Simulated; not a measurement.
## Electronic structure of BCl3H2Si (SMILES ClB[SiH](Cl)Cl) in real space

The calculation's input:

```
crystal:
  periodic: [false, false, false]
  atoms:
    - symbol: B
      position_ang: [-0.503000, -0.043907, 0.527937]
    - symbol: Cl
      position_ang: [-1.998976, -0.641992, 1.180393]
    - symbol: Cl
      position_ang: [0.900379, -0.317868, -2.425257]
    - symbol: Cl
      position_ang: [2.523123, -1.304283, 0.375818]
    - symbol: Si
      position_ang: [0.689031, -1.227736, -0.578938]
    - symbol: H
      position_ang: [-0.204422, 1.099982, 0.759528]
    - symbol: H
      position_ang: [0.235452, -2.624280, -0.807950]
basis:
  gaussian:
    orbitals: def2-TZVPD
total_charge: 0
hamiltonian:
  xc: pbe0
output: {forces: true, orbitals: {seedname: orbitals}}
```

Launched as:

```sh
dft run input.yaml --threads 2 --pin off --max-ram 5220MiB --events-out events.jsonl --progress --plain --runs-dir runs
```

Geometry: PBE0-D4/def2-SVP.

All numbers below come from isolated molecule in a Gaussian basis; Kohn-Sham density functional theory, functional PBE0.

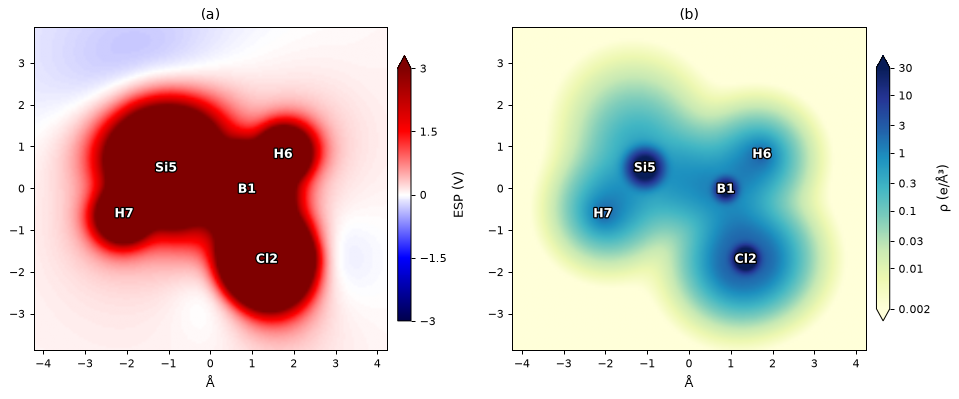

Figure 1. (a) electrostatic potential; (b) electron density on the plane of atoms Cl2, B1 and H6.

> Read the bonding off the picture.

Atoms in the plane: B, Cl, Si and H. B–Cl (1.74 Å): ρ is about 1.4 e/Å³ halfway. Si–B (2.01 Å): ρ is about 0.84 e/Å³ halfway. B–H (1.20 Å): ρ is about 1.3 e/Å³ halfway. Si–H (1.49 Å): ρ is about 0.84 e/Å³ halfway. In this plane, outside the dense part of the molecule, the potential is most negative (−0.3 V) near Cl4, which lies off the plane.

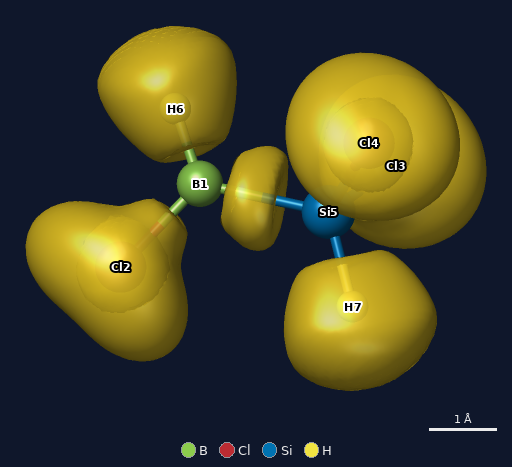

Figure 2. Isosurface of the electron localisation function at 0.75 (yellow), seen across its widest extent. Core shells and regions of very low density are left out.

> Identify the bonds, lone pairs and shells in this picture.

The surface consists of one region between bonded B–Si atoms (shared pairs), two regions around hydrogen nuclei and three regions on Cl in which the atom's valence shell and bonds are merged.


B–Cl (1.74 Å): the ELF peaks at about 0.90 between the atoms (a polar covalent bond). Si–B (2.01 Å): the ELF peaks at about 1 between the atoms, as expected for localised, covalent bonding.

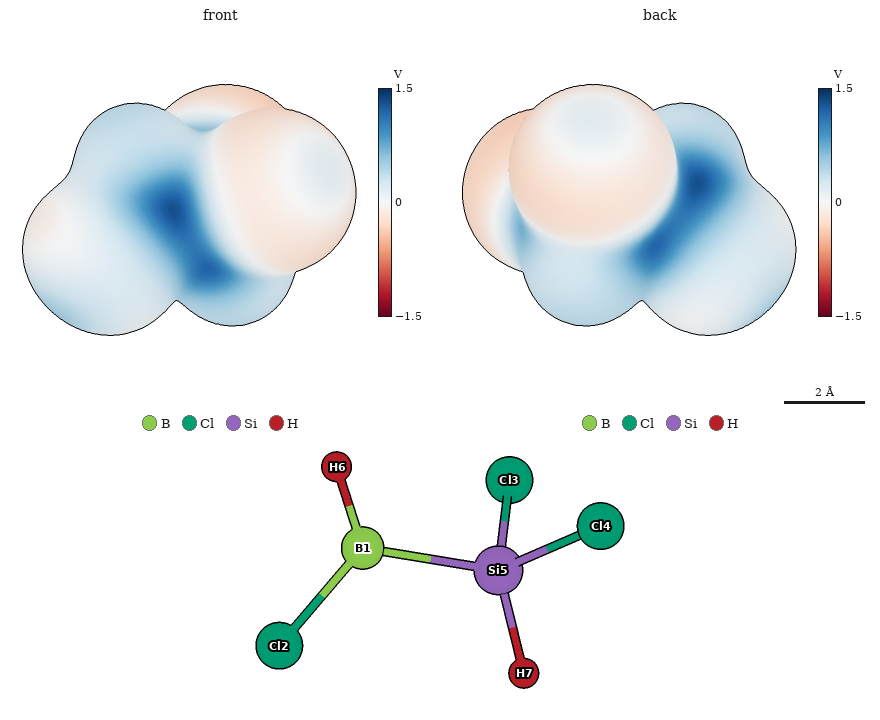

Figure 3. The molecular electrostatic potential painted on the density surface at 0.001 e/bohr³, seen from the front and from behind; the colour scale runs from red (negative) to blue (positive). The bare structure is drawn below in the same view.

> Where is the surface potential most negative and most positive?

The most negative region (about −0.3 V) lies over Cl3 and Cl4, the most positive (about +1.3 V) over B1.

> What dipole moment does the calculation give?

Its dipole moment is 1.16 D.

Run time: the run behind this (7 atoms in its input) took 13 s (wall time) on 2 threads of Arm Neoverse V1. The host was shared with other jobs. The program was a development build.
